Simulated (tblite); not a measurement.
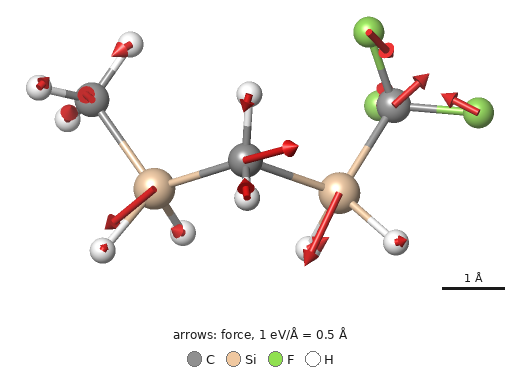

Starting geometry of C3H9F3Si2 with the computed forces as red arrows. Style: ball-and-stick. Shown from a free direction.

Computed with GFN2-xTB geometry optimisation, gas phase in tblite 0.8.0. 

> What follows when this structure is relaxed?

It isn't relaxed: the largest force vector, on a Si atom, is 2.67 eV/Å. The final displacements have little in common with the starting forces (cosine between the two patterns 0.11). The energy falls by 20.9 kcal/mol in 167 geometry steps. The atom that moves furthest after the best rigid fit is an H atom (1.44 Å). Largest moves by element: H 1.44 Å, F 0.96 Å, C 0.59 Å, Si 0.31 Å. Some distances before and after: C–Si 1.823 → 1.926 Å, C–Si 1.851 → 1.948 Å, C–F 1.394 → 1.351 Å, H–Si 1.505 → 1.467 Å. Bond angles that change, for instance: Si–C–Si 107.8° → 117.7°, C–Si–H 105.8° → 115.0°, C–Si–H 111.0° → 103.0°. Among other motions, groups turn about C–Si by about 45°, C–Si by about 35°, C–Si by about 30°.

The GFN2-xTB geometry optimisation behind this (17 atoms in its input) needed 1.4 s (wall time) on one thread of Arm Neoverse V1, with a peak memory of 0.18 GiB. The host was shared with other jobs, which can slow a run.
